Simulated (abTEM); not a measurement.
# Simulated microscope pictures of Mg along [100]

Mg in the hexagonal space group P6₃/mmc, a = 3.190 Å and c = 5.188 Å. Multislice simulation (abTEM) with 100 keV electrons focused to a probe of 25 mrad half-angle, through 26 Å of crystal along [100], averaged over 2 snapshots of vibrating atoms. The potential is that of free atoms plus the change by bonding from a PBE density from GPAW (a 450 eV cutoff and 8 × 8 × 5 k-points). The annular bright-field detector collects from 12 to 25 mrad. Columns that are equal by symmetry are averaged. Symbols in the lower left quarter mark the atom columns.

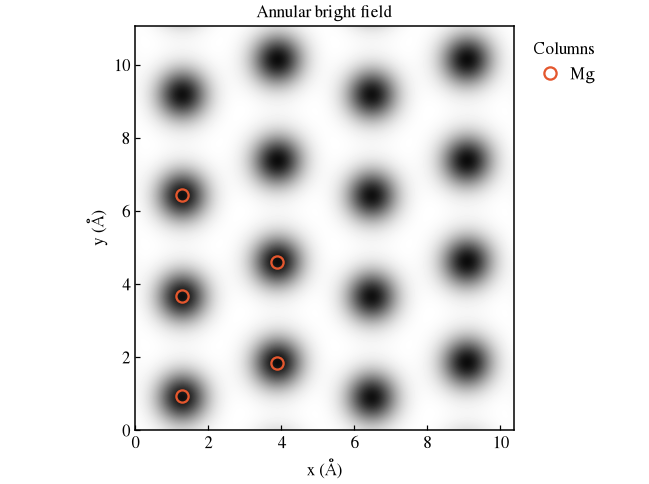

In the annular bright field atoms are dark: the Mg column lies about 15 % under the open gap.

Run time: 15 s on 1 thread of Intel Xeon Platinum 8259CL at 2.50GHz (Skylake/Cascade Lake), shared host (abTEM, STEM image, Mg).
